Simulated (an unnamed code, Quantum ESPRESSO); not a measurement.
**Equation of state of A15 Ta**

How stiff is A15 Ta under hydrostatic load? Each row relaxes cell and atoms at a set pressure. The symmetry of the cell is held, so distortions that would lower it, which this phase may prefer, aren't tested. The phase is followed to these pressures whether or not it stays the stable one.

Calculated with the unnamed code, PBEsol, PAW files of the set soft_1, cutoff 600 eV, Fermi–Dirac smearing 0.05 eV, k-mesh 8×8×8, no spin polarisation, no spin-orbit coupling.

Reference cell, relaxed at zero pressure with PBEsol (Pm-3n): a = 5.2532 Å, b = 5.2532 Å, c = 5.2532 Å, α = 90.00°, β = 90.00°, γ = 90.00°.

```csv
atom,x,y,z
Ta,0.0000,0.0000,0.0000
Ta,0.5000,0.5000,0.5000
Ta,0.0000,0.5000,0.2500
Ta,0.0000,0.5000,0.7500
Ta,0.2500,0.0000,0.5000
Ta,0.7500,0.0000,0.5000
Ta,0.5000,0.7500,0.0000
Ta,0.5000,0.2500,0.0000
```

```csv
V (Å³/atom),V/V0,P (GPa),E − E0 (meV/atom)
18.4914,1.0204,−4.010,4.7
17.7016,0.9768,5.014,6.5
16.9772,0.9369,14.989,51.0
16.6571,0.9192,19.999,85.9
16.0869,0.8877,29.997,174.4
```

V0 = 18.1212 Å³ an atom, where the residual pressure P0 is −0.001 GPa. **Question.** Fit the Birch–Murnaghan law and give the pressure and the energy at V = 17.3235 Å³ an atom, a row left out above.

With the Eulerian strain f = ½[(V0/V)^(2/3) − 1] and F = (P − P0)/[3f(1 + 2f)^(5/2)], the third-order law is the line F = B0 + (3/2) B0 (B′ − 4) f.

```csv
f,F (GPa)
0.04131,198.48
0.02889,200.56
0.02222,201.75
0.00787,204.26
−0.00670,206.42
```

A straight line through the 5 rows: the means are 0.01872 for f and 202.29 for F, Σ(Δx)² = 0.00139 and ΣΔxΔy = −0.2319, so the slope is −0.2319/0.00139 = −166.86 and the intercept 202.29 − (−166.86)(0.01872) = 205.42.

Hence B0 = 205.4 GPa and B′ = 4 + (−166.9)/(1.5 × 205.4) = 3.46. For the withheld volume f = 0.01523, F = 202.88 GPa and P = 9.99 GPa. The run itself gives 10.00 GPa, so the estimate misses by 0.01 GPa, a rounding's worth.

Integrating the same law gives E − E0 = (9/2) B0 V0 f²[1 + (B′ − 4) f] + P0(V0 − V), with 1 GPa Å³ = 6.2415 meV: 24.1 meV an atom. The run itself gives 24.1 meV, so the estimate misses by 0.0 meV, a rounding's worth.

The same fit over all rows at other levels or in other programs gives B0 = 207 GPa with PBEsol (Quantum ESPRESSO, GBRV).

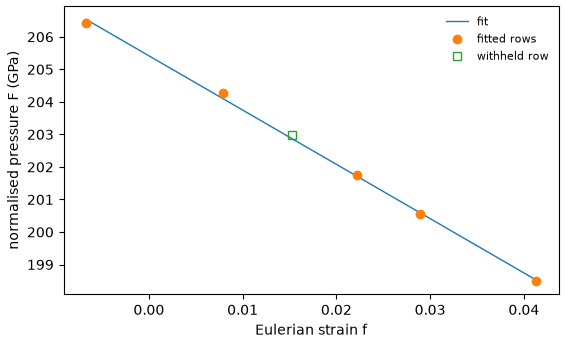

The fitted law, the rows behind it and the withheld row.

Measured cost of this study's runs, whether or not they are used above (cell relaxation, PBEsol, Ta, 8 atoms, k-mesh 8×8×8), on shared hosts:

| program | cutoff | hardware | runs | wall time |
| --- | --- | --- | --- | --- |
| unnamed code | 600 eV | 4 threads of Arm Neoverse V1 | 5 | 19 to 54 s each |
| unnamed code | 600 eV | 4 threads of Arm Neoverse V2 | 3 | 37 to 42 s each |

[Logs are printed without paths, hosts, clocks, repeated set-up lines and the standing remarks that a program may print on its own settings, such as how far it seeks lower states.]

[This study's Quantum ESPRESSO runs used version 7.5.]
